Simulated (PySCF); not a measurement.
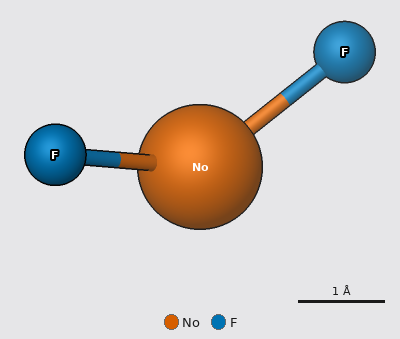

Starting structure of NoF$_{2}$. The picture is a ball-and-stick view, seen at a tilt.

These are results of RKS PBE0, No Stuttgart RSC 1997 with ECP60, F def2-SVP; non-relativistic Hamiltonian with scalar-relativistic core potentials; density fitting in PySCF 2.14.0, not measurements.

Input file:
```
mol = gto.M(atom='''
No     0.00000     0.00000    -0.11492
F      2.00800    -0.00000     0.78368
F     -2.00800     0.00000     0.78368''',
    basis={'No': 'Stuttgart RSC 1997', 'F': 'def2-SVP'},
    ecp={'No': 'Stuttgart RSC 1997'},
    charge=0, spin=0)
mf = dft.RKS(mol, xc='PBE0')
mf.grids.atom_grid = (50, 194)  # f atoms: at least (60, 302), unpruned
mf = mf.density_fit()  # No AutoAux, F def2-universal-JKFIT
mf.conv_tol = 1e-08; mf.max_cycle = 55
mf.kernel(dm0)
# quasi-Newton relaxation in Cartesian coordinates to a largest gradient under 0.00045 Eh/bohr, steps kept in the point group
```

Command:
```bash
OMP_NUM_THREADS=2 python run.py
```

### Predict the outcome.

Over 5 geometry steps the energy falls by 34.6 kJ/mol. Largest force component: 1.7 eV/Å at the start, 0.00035 eV/Å at the end. The largest moves after the best rigid fit, 0.32 Å, are those of F2 and F3. Largest moves by element: F 0.32 Å, No 0.17 Å. Some distances before and after: No1–F2 2.200 → 2.050 Å. Bond angles that change, for instance: F2–No1–F3 131.8° → 112.0°. The run took 29 s on 2 threads of Arm Neoverse V2, on a shared host, peak memory 0.66 GiB.

Final geometry:

```xyz
3

No    0.0000    0.0000   -0.2802
F     1.6998    0.0000    0.8663
F    -1.6998    0.0000    0.8663
```

After the run, drawn alike:

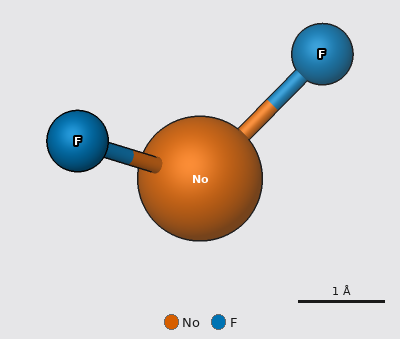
